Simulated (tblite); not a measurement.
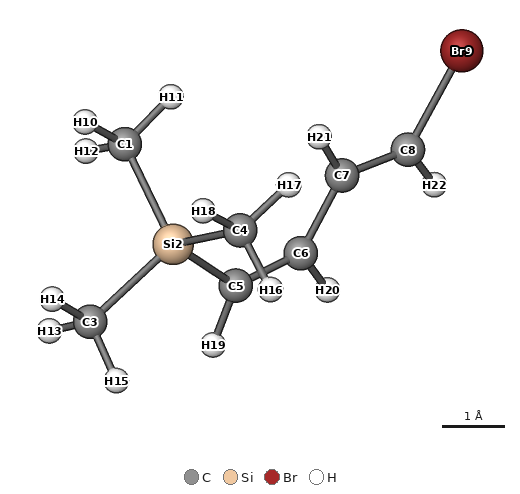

Figure 1. The input geometry (ball-and-stick view, seen at a tilt; atoms are numbered from 1 in the order of the input). Bond lengths as drawn: Br–C 1.85 Å, C–C 1.34 to 1.45 Å, C–H 1.08 to 1.11 Å and C–Si 1.86 to 1.88 Å.

Run report: C$_{7}$H$_{13}$BrSi, geometry relaxation

- system: C$_{7}$H$_{13}$BrSi
- method: GFN2-xTB geometry optimisation, gas phase (tblite 0.8.0)

### Input file
```
{"job": {"xc": "GFN2-xTB", "basis": "xTB", "kind": "relax"}, "charge": 0, "multiplicity": 1}
C     -1.470400     0.566600    -1.355400
Si    -0.990600    -0.436900     0.136200
C     -2.199900    -1.862100     0.349800
C     -1.050500     0.636200     1.676000
C      0.715600    -1.147700    -0.073300
C      1.895700    -0.541900    -0.262300
C      2.167600     0.881900    -0.328700
C      3.402200     1.380400    -0.504000
Br     3.781900     3.186600    -0.596300
H     -2.507400     0.938100    -1.242800
H     -0.823100     1.430900    -1.486000
H     -1.434000    -0.040900    -2.261700
H     -2.207300    -2.500700    -0.528200
H     -3.219300    -1.472700     0.479400
H     -1.957300    -2.459200     1.220500
H     -0.750800     0.057600     2.579300
H     -0.384300     1.496000     1.597100
H     -2.066900     0.994100     1.851000
H      0.704400    -2.229900    -0.051900
H      2.777000    -1.187800    -0.363900
H      1.332100     1.575100    -0.216700
H      4.274900     0.755600    -0.619000
```

The first line tells a small driver script what to run in tblite; the rest is the geometry in Å.

Launch command:
```bash
OMP_NUM_THREADS=1 python <driver script> task.json out
```

### The program's output
```
step      E/eV     max force
  0    -744.17463    1.215
  1    -744.24008    0.496
  2    -744.25642    0.282
  3    -744.26737    0.258
  4    -744.28525    0.364
  5    -744.30072    0.366
  6    -744.30815    0.244
  7    -744.31158    0.153
  8    -744.31283    0.101
  9    -744.31353    0.077
 10    -744.31406    0.057
 11    -744.31458    0.074
 12    -744.31514    0.062
 13    -744.31590    0.056
 14    -744.31699    0.077
 15    -744.31847    0.089
 16    -744.32006    0.089
 17    -744.32134    0.076
 18    -744.32215    0.068
 19    -744.32267    0.062
 20    -744.32309    0.054
 21    -744.32343    0.045
 22    -744.32372    0.048
 23    -744.32399    0.040
 24    -744.32424    0.044
 25    -744.32448    0.035
 26    -744.32448    0.035
 27    -744.32459    0.025
 28    -744.32475    0.022
 29    -744.32480    0.028
 30    -744.32496    0.036
 31    -744.32516    0.049
 32    -744.32532    0.035
 33    -744.32547    0.025
 34    -744.32562    0.033
 35    -744.32577    0.038
 36    -744.32590    0.032
 37    -744.32602    0.028
 38    -744.32612    0.021
 39    -744.32621    0.029
 40    -744.32630    0.027
 41    -744.32637    0.019
 42    -744.32643    0.024
 43    -744.32650    0.028
 44    -744.32658    0.028
 45    -744.32670    0.034
 46    -744.32683    0.027
 47    -744.32695    0.026
 48    -744.32705    0.027
 49    -744.32715    0.030
 50    -744.32726    0.033
 51    -744.32735    0.027
 52    -744.32740    0.015
 53    -744.32742    0.009
 54    -744.32745    0.012
 55    -744.32748    0.019
 56    -744.32750    0.017
 57    -744.32752    0.011
 58    -744.32754    0.008
 59    -744.32756    0.013
 60    -744.32758    0.019
 61    -744.32761    0.018
 62    -744.32763    0.014
 63    -744.32766    0.014
 64    -744.32769    0.019
 65    -744.32773    0.027
 66    -744.32776    0.021
 67    -744.32778    0.009
 68    -744.32779    0.007
 69    -744.32780    0.007
 70    -744.32781    0.007
 71    -744.32781    0.004
```

### Trajectory as extended XYZ (Å, eV, eV/Å), 10 of the 12 frames kept, from step=0 to step=71
```
22
Properties=species:S:1:pos:R:3:forces:R:3 step=0 energy=-744.17463
C    -1.4704    0.5666   -1.3554   -0.7910   0.5880  -0.7110
Si   -0.9906   -0.4369    0.1362    0.0200   0.0080   0.3950
C    -2.1999   -1.8621    0.3498   -0.5990  -0.0360  -0.0250
C    -1.0505    0.6362    1.6760    0.0820   0.0220   1.0790
C     0.7156   -1.1477   -0.0733    0.4680  -0.0570  -0.1370
C     1.8957   -0.5419   -0.2623    0.4280  -0.1820   0.0110
C     2.1676    0.8819   -0.3287   -0.0350   0.0640   0.0490
C     3.4022    1.3804   -0.5040   -0.5870  -0.9920   0.0600
Br    3.7819    3.1866   -0.5963    0.0740   0.6840  -0.0150
H    -2.5074    0.9381   -1.2428    0.5750  -0.1430  -0.1760
H    -0.8231    1.4309   -1.4860   -0.1050  -0.0740  -0.1250
H    -1.4340   -0.0409   -2.2617   -0.0030   0.2380   0.0770
H    -2.2073   -2.5007   -0.5282   -0.0310  -0.0990   0.0800
H    -3.2193   -1.4727    0.4794    0.3300  -0.2290  -0.0110
H    -1.9573   -2.4592    1.2205   -0.0540  -0.1070  -0.0090
H    -0.7508    0.0576    2.5793   -0.1790   0.4780  -0.6170
H    -0.3843    1.4960    1.5971   -0.1790  -0.1130   0.1210
H    -2.0669    0.9941    1.8510    0.2280   0.0510   0.0260
H     0.7044   -2.2299   -0.0519    0.2980  -0.0540  -0.0190
H     2.7770   -1.1878   -0.3639   -0.1300   0.3450  -0.0150
H     1.3321    1.5751   -0.2167    0.1890  -0.3240  -0.0450
H     4.2749    0.7556   -0.6190    0.0020  -0.0650   0.0070
22
Properties=species:S:1:pos:R:3:forces:R:3 step=6 energy=-744.30815
C    -1.4908    0.5919   -1.3832   -0.0310   0.0520  -0.0530
Si   -0.9894   -0.4203    0.1507    0.0100  -0.1160  -0.0840
C    -2.2146   -1.8706    0.3495   -0.0290  -0.0150   0.0140
C    -1.0548    0.6560    1.7181    0.0350  -0.0060   0.0160
C     0.7403   -1.1639   -0.0840    0.0500  -0.0550   0.0500
C     1.9220   -0.5624   -0.2560    0.0890   0.0730  -0.0550
C     2.1603    0.8573   -0.3194    0.0010   0.0810  -0.0290
C     3.3848    1.3464   -0.5073    0.0850   0.1190   0.0150
Br    3.7658    3.2082   -0.5931   -0.0860  -0.2280   0.0080
H    -2.5094    0.9611   -1.2851    0.0670  -0.0020  -0.0310
H    -0.8399    1.4481   -1.5293   -0.0270   0.0300  -0.0150
H    -1.4423   -0.0074   -2.2886   -0.0150   0.0070   0.0290
H    -2.2191   -2.5254   -0.5181    0.0150   0.0540   0.0090
H    -3.2289   -1.5020    0.4855    0.0500  -0.0240  -0.0230
H    -1.9777   -2.4832    1.2147    0.0240   0.0170   0.0050
H    -0.7496    0.0881    2.5931   -0.0480   0.0510   0.0000
H    -0.3956    1.5127    1.6381    0.0110   0.0630   0.0450
H    -2.0620    1.0259    1.8847    0.0210   0.0060   0.0620
H     0.7776   -2.2457   -0.0602   -0.0520  -0.0540  -0.0130
H     2.8235   -1.1562   -0.3755   -0.0380  -0.0650   0.0240
H     1.3208    1.5279   -0.2186   -0.0590  -0.0530   0.0220
H     4.2685    0.7330   -0.6168   -0.0720   0.0640   0.0040
22
Properties=species:S:1:pos:R:3:forces:R:3 step=12 energy=-744.31514
C    -1.4887    0.5970   -1.3884   -0.0020   0.0070   0.0010
Si   -0.9826   -0.4224    0.1460   -0.0230   0.0120  -0.0080
C    -2.2117   -1.8718    0.3507    0.0220   0.0280  -0.0090
C    -1.0504    0.6599    1.7171    0.0050   0.0080   0.0260
C     0.7499   -1.1700   -0.0799   -0.0590  -0.0170  -0.0110
C     1.9289   -0.5644   -0.2615   -0.0300  -0.0470   0.0190
C     2.1559    0.8560   -0.3227    0.0010  -0.0160   0.0130
C     3.3801    1.3479   -0.5027    0.0150   0.0450  -0.0140
Br    3.7522    3.1978   -0.5923   -0.0350  -0.0050   0.0060
H    -2.5062    0.9663   -1.2929    0.0140  -0.0100   0.0130
H    -0.8444    1.4579   -1.5375    0.0060  -0.0050  -0.0110
H    -1.4448   -0.0046   -2.2920    0.0150   0.0090   0.0080
H    -2.2161   -2.5218   -0.5199    0.0260   0.0120   0.0130
H    -3.2266   -1.5059    0.4833    0.0360   0.0030   0.0010
H    -1.9729   -2.4830    1.2167    0.0150   0.0170  -0.0230
H    -0.7548    0.0969    2.5969    0.0290  -0.0220   0.0060
H    -0.3960    1.5224    1.6498    0.0230   0.0210  -0.0050
H    -2.0556    1.0286    1.8958   -0.0300   0.0090  -0.0270
H     0.7782   -2.2531   -0.0629   -0.0070  -0.0120   0.0080
H     2.8256   -1.1651   -0.3733    0.0240  -0.0160  -0.0100
H     1.3070    1.5141   -0.2146   -0.0130  -0.0310  -0.0020
H     4.2627    0.7367   -0.6166   -0.0310   0.0090   0.0080
22
Properties=species:S:1:pos:R:3:forces:R:3 step=25 energy=-744.32448
C    -1.4729    0.6154   -1.3940    0.0070   0.0000  -0.0050
Si   -0.9663   -0.3958    0.1433    0.0280   0.0080   0.0200
C    -2.1793   -1.8496    0.3451   -0.0070  -0.0100   0.0010
C    -1.0337    0.6790    1.7200    0.0020   0.0130   0.0060
C     0.7396   -1.1989   -0.0791    0.0150  -0.0070  -0.0120
C     1.9259   -0.6087   -0.2579    0.0010   0.0110  -0.0070
C     2.1312    0.8154   -0.3162    0.0120  -0.0120  -0.0030
C     3.3400    1.3425   -0.4980   -0.0150   0.0090   0.0050
Br    3.6471    3.2037   -0.5794   -0.0070   0.0060   0.0000
H    -2.4927    0.9753   -1.2956   -0.0060   0.0130  -0.0030
H    -0.8362    1.4787   -1.5574    0.0130   0.0090   0.0120
H    -1.4277    0.0050   -2.2908    0.0040  -0.0030  -0.0170
H    -2.1677   -2.4956   -0.5271   -0.0150  -0.0170  -0.0090
H    -3.1972   -1.4993    0.4794   -0.0220  -0.0040   0.0020
H    -1.9263   -2.4580    1.2077   -0.0080  -0.0130   0.0110
H    -0.7376    0.1066    2.5943    0.0040  -0.0010   0.0000
H    -0.3835    1.5463    1.6658    0.0100  -0.0010  -0.0180
H    -2.0433    1.0404    1.8933    0.0020   0.0030   0.0020
H     0.7423   -2.2821   -0.0601    0.0010  -0.0070   0.0050
H     2.8263   -1.2051   -0.3741   -0.0340  -0.0020   0.0080
H     1.2625    1.4479   -0.2079    0.0290  -0.0150  -0.0010
H     4.2391    0.7565   -0.6120   -0.0120   0.0240   0.0010
22
Properties=species:S:1:pos:R:3:forces:R:3 step=32 energy=-744.32532
C    -1.4699    0.6155   -1.3942    0.0020   0.0010   0.0090
Si   -0.9673   -0.3986    0.1446   -0.0070  -0.0030   0.0010
C    -2.1830   -1.8531    0.3457   -0.0110  -0.0050   0.0010
C    -1.0313    0.6811    1.7202    0.0010  -0.0140  -0.0200
C     0.7386   -1.2015   -0.0815    0.0110   0.0100   0.0090
C     1.9248   -0.6103   -0.2600    0.0100   0.0030   0.0080
C     2.1337    0.8136   -0.3173   -0.0340  -0.0070   0.0050
C     3.3393    1.3476   -0.4969    0.0120  -0.0220  -0.0070
Br    3.6410    3.2095   -0.5790   -0.0190   0.0050   0.0050
H    -2.4888    0.9791   -1.2974   -0.0050   0.0020   0.0010
H    -0.8316    1.4791   -1.5517    0.0140  -0.0050   0.0040
H    -1.4248    0.0082   -2.2937    0.0110   0.0060   0.0040
H    -2.1750   -2.5004   -0.5260    0.0040  -0.0030  -0.0040
H    -3.2015   -1.5032    0.4797   -0.0120   0.0100   0.0050
H    -1.9326   -2.4626    1.2087    0.0010  -0.0030   0.0030
H    -0.7345    0.1093    2.5951    0.0080   0.0180  -0.0100
H    -0.3786    1.5469    1.6584   -0.0110  -0.0170   0.0010
H    -2.0408    1.0434    1.8947    0.0210   0.0060  -0.0020
H     0.7441   -2.2849   -0.0584   -0.0070   0.0080  -0.0040
H     2.8214   -1.2117   -0.3722    0.0050   0.0090  -0.0060
H     1.2664    1.4463   -0.2072   -0.0130  -0.0050  -0.0010
H     4.2400    0.7660   -0.6124    0.0180   0.0040  -0.0020
22
Properties=species:S:1:pos:R:3:forces:R:3 step=38 energy=-744.32612
C    -1.4657    0.6166   -1.3920    0.0070  -0.0060   0.0030
Si   -0.9710   -0.4056    0.1445   -0.0150   0.0080   0.0010
C    -2.1914   -1.8581    0.3469    0.0100   0.0100  -0.0010
C    -1.0275    0.6799    1.7153    0.0050   0.0070   0.0050
C     0.7382   -1.2022   -0.0798   -0.0100  -0.0070   0.0020
C     1.9248   -0.6120   -0.2589    0.0030  -0.0060  -0.0020
C     2.1336    0.8113   -0.3174   -0.0190  -0.0050   0.0060
C     3.3376    1.3489   -0.4978    0.0090   0.0070   0.0010
Br    3.6237    3.2142   -0.5758   -0.0120   0.0100   0.0010
H    -2.4839    0.9843   -1.2993    0.0150  -0.0010   0.0000
H    -0.8205    1.4768   -1.5419   -0.0030  -0.0010   0.0080
H    -1.4166    0.0146   -2.2948    0.0010  -0.0010   0.0030
H    -2.1830   -2.5060   -0.5250   -0.0060   0.0090   0.0080
H    -3.2095   -1.5051    0.4815    0.0150  -0.0030  -0.0040
H    -1.9411   -2.4681    1.2101   -0.0050   0.0090  -0.0060
H    -0.7261    0.1163    2.5933    0.0020  -0.0120   0.0000
H    -0.3734    1.5432    1.6469    0.0130   0.0060  -0.0160
H    -2.0329    1.0496    1.8944   -0.0060  -0.0070  -0.0060
H     0.7434   -2.2852   -0.0580    0.0010  -0.0110   0.0000
H     2.8202   -1.2145   -0.3728    0.0140   0.0070  -0.0020
H     1.2646    1.4418   -0.2071   -0.0020  -0.0020  -0.0020
H     4.2459    0.7784   -0.6134   -0.0170  -0.0110   0.0010
22
Properties=species:S:1:pos:R:3:forces:R:3 step=45 energy=-744.32670
C    -1.4585    0.6163   -1.3894    0.0010   0.0050  -0.0040
Si   -0.9703   -0.4093    0.1456   -0.0060  -0.0170  -0.0210
C    -2.1947   -1.8575    0.3475   -0.0020   0.0000   0.0000
C    -1.0214    0.6806    1.7113    0.0030  -0.0010   0.0040
C     0.7384   -1.2079   -0.0786    0.0000  -0.0070  -0.0030
C     1.9242   -0.6158   -0.2582   -0.0040   0.0060  -0.0020
C     2.1278    0.8083   -0.3159    0.0010   0.0070  -0.0020
C     3.3300    1.3506   -0.4962   -0.0030   0.0200  -0.0030
Br    3.6028    3.2201   -0.5725   -0.0010  -0.0340   0.0000
H    -2.4752    0.9880   -1.2998    0.0010  -0.0060   0.0050
H    -0.8109    1.4759   -1.5306    0.0040  -0.0010  -0.0110
H    -1.4081    0.0178   -2.2943    0.0070   0.0050   0.0020
H    -2.1899   -2.5055   -0.5242    0.0060   0.0040   0.0050
H    -3.2119   -1.5026    0.4816    0.0080   0.0100   0.0020
H    -1.9469   -2.4678    1.2111   -0.0010   0.0030  -0.0060
H    -0.7183    0.1190    2.5896    0.0120  -0.0020   0.0130
H    -0.3653    1.5413    1.6325    0.0060   0.0120   0.0110
H    -2.0259    1.0515    1.8920   -0.0080   0.0070  -0.0030
H     0.7425   -2.2909   -0.0579    0.0090  -0.0110   0.0000
H     2.8236   -1.2124   -0.3735   -0.0090  -0.0060   0.0030
H     1.2580    1.4380   -0.2073   -0.0070  -0.0110   0.0050
H     4.2395    0.7817   -0.6137   -0.0170   0.0170   0.0050
22
Properties=species:S:1:pos:R:3:forces:R:3 step=58 energy=-744.32754
C    -1.4437    0.6173   -1.3895   -0.0030   0.0010  -0.0010
Si   -0.9645   -0.4156    0.1441    0.0020   0.0060   0.0030
C    -2.1990   -1.8539    0.3480   -0.0010   0.0040  -0.0010
C    -1.0073    0.6814    1.7073   -0.0020  -0.0020   0.0030
C     0.7399   -1.2225   -0.0787   -0.0030   0.0000  -0.0040
C     1.9217   -0.6228   -0.2579    0.0010  -0.0060  -0.0010
C     2.1121    0.8031   -0.3141    0.0020  -0.0050   0.0010
C     3.3091    1.3562   -0.4942   -0.0050  -0.0030   0.0030
Br    3.5706    3.2252   -0.5679   -0.0040   0.0040  -0.0010
H    -2.4605    0.9888   -1.3006   -0.0060  -0.0020  -0.0020
H    -0.7957    1.4775   -1.5258    0.0030  -0.0030  -0.0020
H    -1.3906    0.0240   -2.2975    0.0040  -0.0040   0.0010
H    -2.1995   -2.5026   -0.5228    0.0020   0.0010  -0.0020
H    -3.2125   -1.4890    0.4818   -0.0020   0.0050   0.0020
H    -1.9563   -2.4654    1.2120    0.0000   0.0030   0.0000
H    -0.7006    0.1252    2.5882    0.0040  -0.0040  -0.0030
H    -0.3523    1.5433    1.6239   -0.0040  -0.0050   0.0020
H    -2.0117    1.0529    1.8889    0.0010   0.0020   0.0020
H     0.7486   -2.3057   -0.0585    0.0000   0.0030   0.0020
H     2.8247   -1.2135   -0.3732    0.0040  -0.0030   0.0000
H     1.2349    1.4214   -0.2032    0.0060   0.0050  -0.0010
H     4.2222    0.7940   -0.6111    0.0010   0.0040  -0.0010
22
Properties=species:S:1:pos:R:3:forces:R:3 step=64 energy=-744.32769
C    -1.4418    0.6167   -1.3919    0.0030  -0.0040   0.0010
Si   -0.9624   -0.4137    0.1440   -0.0190   0.0010  -0.0030
C    -2.2005   -1.8496    0.3479    0.0020   0.0010   0.0010
C    -1.0047    0.6805    1.7093    0.0020  -0.0010  -0.0020
C     0.7404   -1.2242   -0.0795    0.0010   0.0010   0.0020
C     1.9235   -0.6268   -0.2581   -0.0040   0.0090  -0.0010
C     2.1113    0.7995   -0.3133   -0.0060   0.0060  -0.0020
C     3.3057    1.3578   -0.4926    0.0150   0.0040  -0.0070
Br    3.5584    3.2286   -0.5671   -0.0050  -0.0080   0.0020
H    -2.4596    0.9867   -1.3059    0.0080  -0.0040  -0.0010
H    -0.7939    1.4769   -1.5299   -0.0040  -0.0020   0.0010
H    -1.3856    0.0210   -2.2984   -0.0010  -0.0020   0.0040
H    -2.2017   -2.4989   -0.5228   -0.0010   0.0070   0.0030
H    -3.2137   -1.4833    0.4823    0.0080   0.0040  -0.0030
H    -1.9589   -2.4616    1.2120    0.0010   0.0050  -0.0020
H    -0.6954    0.1221    2.5880   -0.0020  -0.0030  -0.0010
H    -0.3506    1.5429    1.6275    0.0030   0.0010  -0.0010
H    -2.0088    1.0518    1.8935    0.0010  -0.0060   0.0020
H     0.7464   -2.3070   -0.0580    0.0010  -0.0110  -0.0020
H     2.8272   -1.2167   -0.3739   -0.0100  -0.0010   0.0030
H     1.2331    1.4167   -0.2029    0.0010  -0.0030   0.0030
H     4.2211    0.7998   -0.6111    0.0050   0.0050   0.0020
22
Properties=species:S:1:pos:R:3:forces:R:3 step=71 energy=-744.32781
C    -1.4392    0.6153   -1.3940    0.0000  -0.0010   0.0010
Si   -0.9622   -0.4124    0.1438    0.0030  -0.0020  -0.0010
C    -2.2018   -1.8458    0.3482   -0.0010   0.0010   0.0000
C    -1.0017    0.6794    1.7105    0.0000  -0.0010   0.0010
C     0.7396   -1.2257   -0.0794    0.0010   0.0000   0.0000
C     1.9229   -0.6286   -0.2582    0.0000   0.0020   0.0010
C     2.1109    0.7976   -0.3136   -0.0010   0.0020   0.0010
C     3.3039    1.3591   -0.4929    0.0000   0.0000   0.0000
Br    3.5465    3.2311   -0.5659    0.0020   0.0010   0.0000
H    -2.4575    0.9840   -1.3107    0.0000  -0.0010  -0.0010
H    -0.7925    1.4761   -1.5324    0.0000  -0.0020  -0.0010
H    -1.3809    0.0170   -2.2986    0.0020   0.0010   0.0000
H    -2.2042   -2.4944   -0.5227   -0.0020  -0.0010   0.0010
H    -3.2138   -1.4766    0.4821   -0.0010   0.0000   0.0010
H    -1.9610   -2.4576    1.2124   -0.0030   0.0000  -0.0010
H    -0.6910    0.1186    2.5871    0.0030  -0.0020   0.0010
H    -0.3481    1.5422    1.6295    0.0010   0.0000   0.0000
H    -2.0057    1.0491    1.8981   -0.0020   0.0000  -0.0010
H     0.7454   -2.3088   -0.0582   -0.0010   0.0010   0.0000
H     2.8258   -1.2195   -0.3735   -0.0010   0.0000   0.0000
H     1.2317    1.4130   -0.2019   -0.0010   0.0030  -0.0010
H     4.2224    0.8063   -0.6107    0.0000  -0.0010  -0.0010
```

### Key numbers

| quantity | value |
| --- | --- |
| outcome | converged |
| total energy | −744.3278 eV |
| hardware | 1 CPU thread, shared host |
| wall time | 0.95 s |
| peak memory | 0.2 GiB |

Hardware used: one thread of AMD EPYC 7B13. The machine was shared with other jobs.
